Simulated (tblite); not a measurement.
**AlBSiH5F (SMILES F[B]([AlH2])[SiH3]): GFN1-xTB**

Wanted: a geometry optimisation of AlBSiH5F. Input form: a Python script.

Program for the calculation: tblite 0.8.0.

29 further runs of the same task are left out: 29 set aside as unsound or not needed.

### 1 The structure to begin with

The species is AlBSiH5F (9 atoms), meant as a singlet with charge 0. SMILES: `F[B]([AlH2])[SiH3]`. The shape comes from GFN2-xTB, which is rough for such elements, and wasn't checked as a minimum. The run starts from this shape.

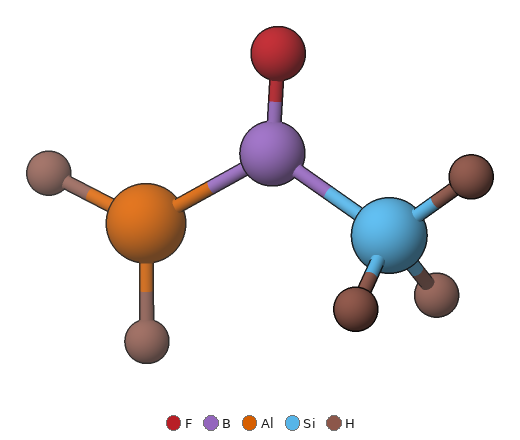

Viewed from a chosen angle; fluorine red, boron purple, aluminium orange, silicon blue, hydrogen brown.

### 2 A structure relaxation at GFN1-xTB

molecule.xyz

```xyz
9

F      1.282360    -1.258330    -1.229250
B      0.534700    -0.390630    -0.552100
Al     0.488770     1.679310    -1.039300
Si    -0.548200    -1.132790     0.965020
H      1.243680     2.444710    -2.180330
H     -0.411340     2.606280    -0.159630
H     -1.984730    -0.872840     0.774210
H     -0.419910    -2.579750     1.179440
H     -0.185330    -0.495980     2.241930
```

script.py

```python
import json
import numpy as np
from tblite.interface import Calculator
from tblite.interface import symbols_to_numbers
from scipy.optimize import minimize

symbols = list(map(str, np.loadtxt("molecule.xyz", skiprows=2, usecols=0, dtype=str, ndmin=1)))
numbers = np.array(symbols_to_numbers(symbols))
positions = np.loadtxt("molecule.xyz", skiprows=2, usecols=(1, 2, 3), ndmin=2) / 0.5291772

xtb = Calculator("GFN1-xTB", numbers, positions, charge=0, uhf=0)
xtb.set("verbosity", 0)
xtb.set("accuracy", 0.01)
last, frames, energies, grads = [None], [], [], []

def fun(x):
    xtb.update(x.reshape(-1, 3))
    last[0] = xtb.singlepoint(last[0])
    return float(last[0].get('energy')), last[0].get('gradient').ravel()

def show(x):
    e, g = fun(x)
    frames.append(x.reshape(-1, 3).tolist())
    energies.append(e)
    grads.append(g.reshape(-1, 3).tolist())
    print(f"{len(energies) - 1:4d} {e:16.9f} {np.abs(g).max():12.3e} {np.linalg.norm(g):12.3e}")

print("step      energy/Eh       max grad     grad norm")
show(positions.ravel())
opt = minimize(fun, positions.ravel(), jac=True, method="BFGS", callback=show, options={"gtol": 3e-05, "maxiter": 500})
print("converged:", opt.success, "-", opt.message)
fun(opt.x)
res = last[0]
final = opt.x.reshape(-1, 3)
print("final geometry (angstrom)")
for s, p in zip(symbols, final * 0.529177210903):
    print(f"{s:<2} {p[0]:12.6f} {p[1]:12.6f} {p[2]:12.6f}")
print(f"Energy: {res.get('energy'):.8f} Eh")
eps = np.atleast_2d(res.get("orbital-energies")) * 27.211386
occ = np.atleast_2d(res.get("orbital-occupations"))
filled = occ.sum(axis=0) if eps.shape[0] == 1 else occ[0]
homo = np.nonzero(filled > 0.5)[0].max()
print("  MO   occupation   energy/eV")
for i in range(max(0, homo - 4), min(eps.shape[1], homo + 5)):
    print(f"{i + 1:4d} {filled[i]:10.4f} {eps[0, i]:12.4f}")
mu = res.get("dipole") * 2.541746
print(f"|mu|: {np.linalg.norm(mu):.4f} D, components " + " ".join(f"{c:.4f}" for c in mu))
q = res.get("charges")
print("Charges:", " ".join(f"{s}{i + 1}={c:+.4f}" for i, (s, c) in enumerate(zip(symbols, q))))
out = {k: np.asarray(res.get(k)).tolist() for k in ("energy", "gradient", "charges", "dipole", "orbital-energies", "orbital-occupations")}
out.update(symbols=symbols, positions=(positions * 0.529177210903).tolist(), final=final.tolist(), frames=frames, step_energies=energies, grads=grads, success=bool(opt.success))
json.dump(out, open("results.json", "w"))
```

The run is started by

```
$ python script.py
```

Standard output:

```text
step      energy/Eh       max grad     grad norm
   0    -12.376469683    2.321e-02    4.240e-02
   1    -12.377664894    8.848e-03    1.623e-02
   2    -12.377942215    3.917e-03    7.590e-03
   3    -12.378023061    4.115e-03    7.033e-03
   4    -12.378126133    4.445e-03    7.703e-03
   5    -12.378239724    3.963e-03    8.162e-03
   6    -12.378358510    3.703e-03    7.827e-03
   7    -12.378457258    3.209e-03    7.076e-03
   8    -12.378537959    2.125e-03    6.091e-03
   9    -12.378596392    2.327e-03    5.184e-03
  10    -12.378638466    1.621e-03    4.661e-03
  11    -12.378674981    2.162e-03    4.421e-03
  12    -12.378709252    2.491e-03    4.495e-03
  13    -12.378748455    2.572e-03    5.012e-03
  14    -12.378802718    2.842e-03    5.995e-03
  15    -12.378878221    3.587e-03    6.982e-03
  16    -12.378965197    4.127e-03    6.944e-03
  17    -12.379038191    3.055e-03    5.621e-03
  18    -12.379085593    1.761e-03    4.606e-03
  19    -12.379120681    1.809e-03    4.492e-03
  20    -12.379157079    1.757e-03    4.605e-03
  21    -12.379195175    1.805e-03    4.625e-03
  22    -12.379233719    2.880e-03    4.848e-03
  23    -12.379281505    3.303e-03    5.687e-03
  24    -12.379352631    2.864e-03    7.124e-03
  25    -12.379453630    3.106e-03    8.207e-03
  26    -12.379562364    3.018e-03    7.423e-03
[... 27 lines of this table left out ...]
  54    -12.381100018    8.438e-04    1.871e-03
  55    -12.381109958    7.250e-04    1.389e-03
  56    -12.381116524    7.980e-04    1.157e-03
  57    -12.381121414    5.851e-04    9.536e-04
  58    -12.381124202    2.341e-04    5.970e-04
  59    -12.381125001    9.241e-05    2.652e-04
  60    -12.381125120    6.074e-05    1.712e-04
  61    -12.381125164    5.788e-05    1.589e-04
  62    -12.381125234    7.950e-05    1.716e-04
  63    -12.381125341    9.179e-05    2.001e-04
  64    -12.381125469    7.852e-05    1.932e-04
  65    -12.381125555    5.630e-05    1.172e-04
  66    -12.381125582    2.133e-05    4.047e-05
converged: True - Optimization terminated successfully.
final geometry (angstrom)
F      1.063894    -0.902236    -1.061862
B      0.254972    -0.064134    -0.294236
Al     0.508333     1.856780    -1.105306
Si    -0.593377    -1.291249     1.061507
H      1.456327     2.068309    -2.346587
H     -0.175420     3.193577    -0.591042
H     -2.055105    -1.279429     0.997469
H     -0.167832    -2.675422     0.899576
H     -0.291793    -0.906216     2.440470
Energy: -12.38112558 Eh
  MO   occupation   energy/eV
   7     2.0000     -13.2711
   8     2.0000     -13.1524
   9     2.0000     -13.0589
  10     2.0000     -12.1428
  11     2.0000     -10.7912
  12     0.0000      -8.9405
  13     0.0000      -6.3352
  14     0.0000      -5.5485
  15     0.0000      -5.2148
|mu|: 0.6993 D, components -0.3685 -0.2805 0.5240
Charges: F1=-0.2703 B2=+0.2513 Al3=+0.3289 Si4=+0.2021 H5=-0.1446 H6=-0.1648 H7=-0.0722 H8=-0.0581 H9=-0.0722
```

It took 2.4 s on 1 thread of Intel Xeon at 2.50GHz (Skylake/Cascade Lake), shared host; peak memory 0.085 GiB.

Steps, from the record of the run:

```csv
step,energy from the first frame kept (eV),largest force (eV/Å)
0,0.0000,1.5778
3,-0.0423,0.2388
6,-0.0514,0.2107
9,-0.0579,0.1255
12,-0.0609,0.1307
15,-0.0655,0.2462
18,-0.0712,0.1191
21,-0.0742,0.1224
24,-0.0784,0.1713
27,-0.0862,0.1254
30,-0.0885,0.1061
33,-0.0931,0.1962
36,-0.0962,0.1083
39,-0.1025,0.2134
42,-0.1076,0.1332
45,-0.1137,0.1767
48,-0.1210,0.2557
51,-0.1250,0.0571
54,-0.1260,0.0589
57,-0.1266,0.0306
60,-0.1267,0.0039
63,-0.1267,0.0076
66,-0.1267,0.0013
```

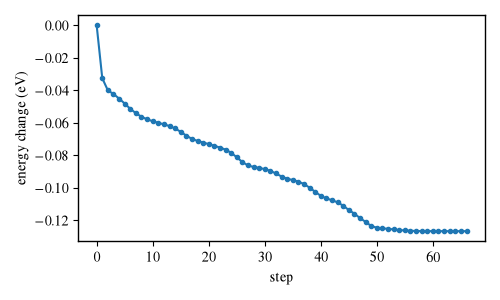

Energy along the run.

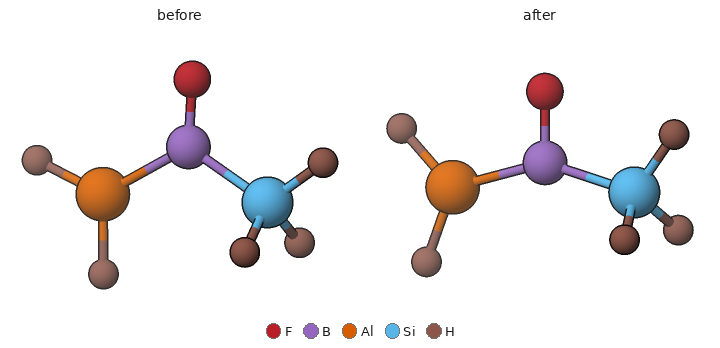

Before and after, at one scale.

After the run. Bond lengths: F1–B2 1.395 Å, B2–Al3 2.100 Å, B2–Si4 2.016 Å, Al3–H5 1.576 Å, Al3–H6 1.587 Å, Si4–H7 1.463 Å, Si4–H8 1.457 Å, Si4–H9 1.463 Å. Some angles: F1–B2–Al3 105.5°, F1–B2–Si4 104.4°, Al3–B2–Si4 150.1°, B2–Al3–H5 120.0°, B2–Al3–H6 126.4°, B2–Si4–H7 112.7°, B2–Si4–H8 112.4°, B2–Si4–H9 112.8°, H5–Al3–H6 113.7°, H7–Si4–H8 107.1°.

### 3 Results

Level: GFN1-xTB.

| quantity | value |
| --- | --- |
| total energy at the end | -12.38113 Eh |
| dipole moment | 0.70 D |
| HOMO energy | -10.79 eV |
| LUMO energy | -8.94 eV |
| HOMO–LUMO gap | 1.85 eV |

At the final geometry: Bond lengths: F1–B2 1.395 Å, B2–Al3 2.100 Å, B2–Si4 2.016 Å, Al3–H5 1.576 Å, Al3–H6 1.587 Å, Si4–H7 1.463 Å, Si4–H8 1.457 Å, Si4–H9 1.463 Å. Some angles: F1–B2–Al3 105.5°, F1–B2–Si4 104.4°, Al3–B2–Si4 150.1°, B2–Al3–H5 120.0°, B2–Al3–H6 126.4°, B2–Si4–H7 112.7°, B2–Si4–H8 112.4°, B2–Si4–H9 112.8°, H5–Al3–H6 113.7°, H7–Si4–H8 107.1°. The optimisation took 66 steps and changed the energy by -0.127 eV.
